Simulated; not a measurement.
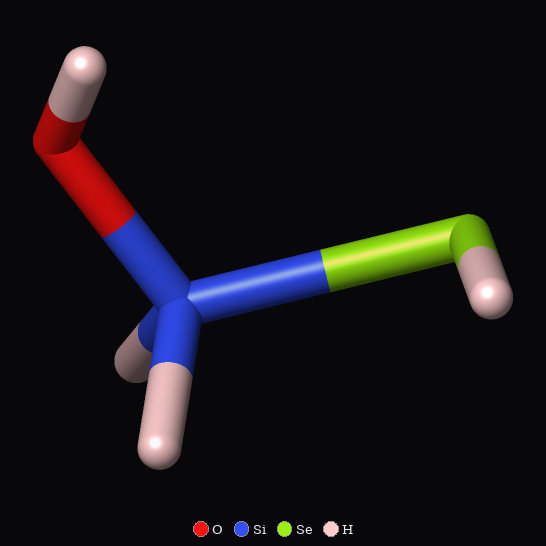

The picture shows the input geometry.

Input:

```yaml
crystal:
  periodic: [false, false, false]
  atoms:
    - {symbol: O, position_ang: [-1.543388, -0.123899, -0.495724]}
    - {symbol: Si, position_ang: [-0.158801, 0.527731, 0.098112]}
    - {symbol: Se, position_ang: [1.155345, -0.979836, 1.196893]}
    - {symbol: H, position_ang: [-1.478459, -0.957297, -0.964797]}
    - {symbol: H, position_ang: [0.678720, 1.118623, -0.974948]}
    - {symbol: H, position_ang: [-0.593592, 1.544452, 1.077628]}
    - {symbol: H, position_ang: [2.001476, -1.197875, 0.017336]}
basis:
  gaussian: {orbitals: def2-SVP}
hamiltonian: {xc: {name: r2SCAN}, dispersion: d3bj}
md: {timestep: 2 fs, n_steps: 50, ensemble: nvt_nose_hoover, temperature: 500, initial_velocities: maxwell_boltzmann, seed: 426}
```

It was started with:

```sh
dft run in.yaml --threads 2 --pin off --events-out ev --progress --plain --max-ram 4352MiB
```

What the program printed (its end):

```
mean field -75327.02754691 eV, -2768.2172038558 hartree, gradient 1.1e-5 eV, S^2 0.000000; 1 other end points of the search recorded, 0 dependent functions left out
the calculation of the forces begins
reference -75327.02755554 eV, -2768.2172041729 hartree; 30, 30 occupied and 54, 54 virtual orbitals, 917 factors
md step    50: t =   100.00 fs  T =   510.2 K  F+E_penalty+E_count = -75327.06554242 eV  E_kin = 0.329722 eV  conserved = -75326.82639503 eV  (28 SCF iters, 3 dispersion substeps)
Total energy: -75327.06555105 eV, -2768.2186004821 hartree
Atom 0 at    -1.548853    -0.151443    -0.524635 Å, force     0.351603     0.559970     0.196037 eV/Å
Atom 1 at    -0.163079     0.549276     0.105956 Å, force    -0.365430     0.484919     0.756367 eV/Å
Atom 2 at     1.164640    -0.976407     1.198515 Å, force     0.093830    -0.288783    -0.545141 eV/Å
Atom 3 at    -1.416195    -0.935906    -1.057607 Å, force     0.010562    -0.315629    -0.250466 eV/Å
Atom 4 at     0.661890     1.331249    -0.908820 Å, force    -0.394344    -0.330897     0.266628 eV/Å
Atom 5 at    -0.648789     1.446704     1.273338 Å, force     0.387896    -0.489851    -0.886355 eV/Å
Atom 6 at     1.488952    -1.765867    -0.038487 Å, force    -0.084117     0.380270     0.462929 eV/Å
Dipole moment:     0.069955    -0.159399    -0.369592 e Å
```

The run converged.

Timing: the run behind this (7 atoms in its input) took 2 min of wall time on 2 threads of Arm Neoverse V1. The host was shared, so the time is rough. The program was a development build.
